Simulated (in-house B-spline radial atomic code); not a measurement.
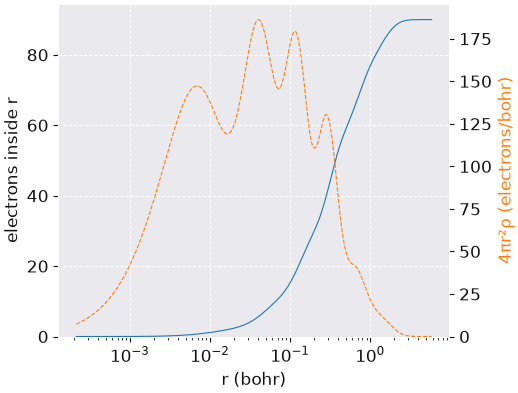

The plutonium ion Pu⁴⁺ in the configuration [Rn] 5f4 (high spin). All numbers are computed, not measured: scalar-relativistic (spin-free one-electron X2C) BP86, spin-polarised, spherical fractional occupations, Fermi nucleus, basis-set limit (an in-house B-spline radial code). Radial functions and radii carry no picture-change correction.

```
Z = 94
electrons = 90.0
configuration = [Rn] 5f4
hamiltonian = x2c
method = b88,p86
spin_polarised = True
nucleus = fermi
rms_radius = 5.8948
mass_number = 244
atomic_mass = 244.064204401
speed_of_light = 137.035999084
```

The plot shows the number of electrons inside radius r (solid) and the radial density 4πr²ρ (dashed).

> Describe it and give its main numbers.

The count levels off at 90 electrons. Half of them lie within 0.322 bohr, 90 % within 1.23 bohr and 99 % within 2.31 bohr. The radial density has minima at 0.016, 0.072 and 0.20 bohr, where the count stands at 2.0, 10.9 and 30.2; these part the shells that the density resolves.

Time and hardware: the run behind this took 0.28 s on one thread (processor not recorded).
